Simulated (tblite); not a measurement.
# C2H7GeOSe− (SMILES CC([Se-])[O][GeH3]): GFN2-xTB (ALPB aniline)

Aim: the vertical singlet–triplet gap of C2H7GeOSe− at GFN2-xTB (ALPB aniline), from 2 runs. 

The calculation is run with tblite 0.8.0.

## (1) The structure to begin with

C2H7GeOSe−: 12 atoms, total charge -1, spin state singlet. As SMILES, `CC([Se-])[O][GeH3]`. Geometry: a GFN2-xTB relaxation, a rough one for these elements and not checked as a minimum. This is one conformer, not always the lowest.

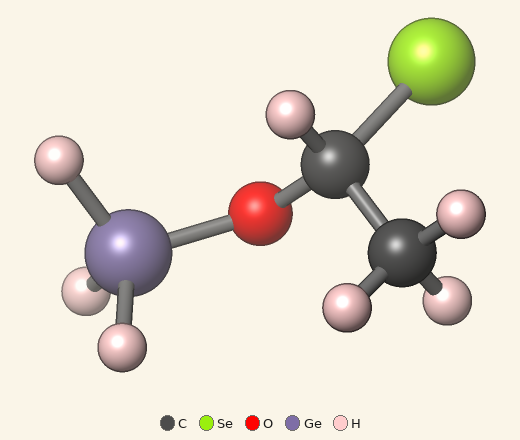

The structure, seen from a chosen angle (carbon dark grey, selenium green, oxygen red, germanium purple, hydrogen pink).

## (2) A single-point energy at GFN2-xTB (ALPB aniline)

File script.py:

```python
import json
import numpy as np
from ase import Atoms
from tblite.ase import TBLite
from ase.units import kJ, mol as mol_
from ase.units import Debye

atoms = Atoms(
    symbols=["C", "C", "Se", "O", "Ge", "H", "H", "H", "H", "H", "H", "H"],
    positions=[
        [-1.234480, -0.876380, 0.671220],
        [-0.170750, 0.166850, 0.939530],
        [0.346950, 0.158700, 2.813700],
        [0.955100, -0.066620, 0.123810],
        [1.213130, 0.581860, -1.429640],
        [-0.825380, -1.862660, 0.878610],
        [-1.548700, -0.827510, -0.377140],
        [-2.088490, -0.703340, 1.321320],
        [-0.579470, 1.169320, 0.750000],
        [1.131690, 2.090150, -1.459180],
        [0.217040, 0.076830, -2.461540],
        [2.583360, 0.092790, -1.770690],
    ],
)
start = atoms.get_positions()

atoms.calc = TBLite(
    method="GFN2-xTB",
    charge=-1,
    multiplicity=1,
    spin_polarization=1.0,
    solvation=("alpb", "aniline"),
)
print(f"Potential energy: {atoms.get_potential_energy() / (kJ / mol_):.6f} kJ/mol")
print(f"Dipole: {np.linalg.norm(atoms.get_dipole_moment()) / Debye:.4f} D")
for a, q in zip(atoms, atoms.get_charges()):
    print(f"{a.symbol}{a.index + 1} {q:+.4f}")
json.dump(dict(energy=atoms.get_potential_energy(), forces=atoms.get_forces().tolist(), dipole=atoms.get_dipole_moment().tolist(), charges=atoms.get_charges().tolist(),
               symbols=atoms.get_chemical_symbols(), start=start.tolist(), final=atoms.positions.tolist()), open("results.json", "w"))
```

Launch:

```console
python script.py
```

Output:

```text
------------------------------------------------------------
  cycle        total energy    energy error   density error
------------------------------------------------------------
      1     -17.15332737376  -1.7264439E+01   2.5773567E-01
      2     -17.30563701829  -1.5230964E-01   1.5356883E-01
      3     -17.35377164584  -4.8134628E-02   1.0488665E-01
      4     -17.37095378895  -1.7182143E-02   4.2385381E-02
      5     -17.37555077291  -4.5969840E-03   1.8381302E-02
      6     -17.37591862268  -3.6784976E-04   1.0162842E-02
      7     -17.37609912218  -1.8049950E-04   4.5646873E-03
      8     -17.37616192086  -6.2798679E-05   9.0533479E-04
      9     -17.37616231759  -3.9672882E-07   5.5561806E-04
     10     -17.37616285294  -5.3534928E-07   2.7165757E-04
     11     -17.37616305388  -2.0094462E-07   4.1850011E-05
     12     -17.37616305704  -3.1611656E-09   7.5323688E-06
------------------------------------------------------------

 total:                                   0.007 sec
Potential energy: -45621.109829 kJ/mol
Dipole: 15.8061 D
C1 -0.0770
C2 +0.2795
Se3 -1.1365
O4 -0.3671
Ge5 +0.2225
H6 +0.0447
H7 +0.0312
H8 +0.0449
H9 -0.0217
H10 -0.0123
H11 -0.0145
H12 +0.0062
```

It took 0.14 s on 1 thread of Arm Neoverse V2, shared host.

## (3) The triplet at the same level

File script.py:

```python
import json
import numpy as np
from ase import Atom, Atoms
from tblite.ase import TBLite
from ase.units import Debye

mol = Atoms([
    Atom("C", (-1.234480, -0.876380, 0.671220)),
    Atom("C", (-0.170750, 0.166850, 0.939530)),
    Atom("Se", (0.346950, 0.158700, 2.813700)),
    Atom("O", (0.955100, -0.066620, 0.123810)),
    Atom("Ge", (1.213130, 0.581860, -1.429640)),
    Atom("H", (-0.825380, -1.862660, 0.878610)),
    Atom("H", (-1.548700, -0.827510, -0.377140)),
    Atom("H", (-2.088490, -0.703340, 1.321320)),
    Atom("H", (-0.579470, 1.169320, 0.750000)),
    Atom("H", (1.131690, 2.090150, -1.459180)),
    Atom("H", (0.217040, 0.076830, -2.461540)),
    Atom("H", (2.583360, 0.092790, -1.770690)),
])
start = mol.get_positions()

mol.calc = TBLite(
    method="GFN2-xTB",
    charge=-1,
    multiplicity=3,
    spin_polarization=1.0,
    solvation=("alpb", "aniline"),
)
print(f"Energy: {mol.get_potential_energy():.6f} eV")
print(f"Dipole: {np.linalg.norm(mol.get_dipole_moment()) / Debye:.4f} D")
print("Charges:", np.round(mol.get_charges(), 4))
json.dump(dict(energy=mol.get_potential_energy(), forces=mol.get_forces().tolist(), dipole=mol.get_dipole_moment().tolist(), charges=mol.get_charges().tolist(),
               symbols=mol.get_chemical_symbols(), start=start.tolist(), final=mol.positions.tolist()), open("results.json", "w"))
```

Launch:

```console
python script.py
```

Output:

```text
------------------------------------------------------------
  cycle        total energy    energy error   density error
------------------------------------------------------------
      1     -17.01793064210  -1.7129042E+01   2.8439608E-01
      2     -17.08783662766  -6.9905986E-02   1.9687494E-01
      3     -17.18973901928  -1.0190239E-01   1.1784408E-01
      4     -17.20887049535  -1.9131476E-02   3.8641894E-02
      5     -17.21410384877  -5.2333534E-03   2.8032690E-02
      6     -17.21612830015  -2.0244514E-03   1.4416128E-02
      7     -17.21621081216  -8.2512011E-05   7.2908352E-03
      8     -17.21624940213  -3.8589962E-05   3.2899504E-03
      9     -17.21625498287  -5.5807398E-06   2.0196217E-03
     10     -17.21625663967  -1.6567978E-06   1.3110478E-03
     11     -17.21625950247  -2.8628006E-06   6.0573738E-04
     12     -17.21626046890  -9.6643380E-07   1.8597745E-04
     13     -17.21626048763  -1.8729523E-08   5.4062553E-05
     14     -17.21626049239  -4.7653579E-09   1.7635191E-05
------------------------------------------------------------

 total:                                   0.008 sec
Energy: -468.478310 eV
Dipole: 12.0466 D
Charges: [-0.0606  0.1449 -0.6962 -0.3975  0.2158  0.0142 -0.0033  0.0135 -0.0793
 -0.0527 -0.0592 -0.0397]
```

Run time: 0.14 s. Hardware: 1 thread of Arm Neoverse V2, shared host.

## (4) Results

At GFN2-xTB (ALPB aniline):

```
                                        quantity         value
                           singlet: total energy  -17.37616 Eh
               singlet: largest force on an atom    0.973 eV/Å
                           triplet: total energy  -17.21626 Eh
               triplet: largest force on an atom    5.932 eV/Å
vertical energy of the triplet above the singlet      4.351 eV
```

**Reading.** At this shape the triplet lies 4.35 eV (100 kcal/mol) above the singlet. For an anion a state so high probably lies above electron detachment. The largest force (singlet) is 0.97 eV/Å: the shape isn't a stationary point for this species at this level. Mulliken charges (singlet) run from -1.14 on Se3 to +0.28 on C2. Mulliken charges (triplet) run from -0.70 on Se3 to +0.22 on Ge5.
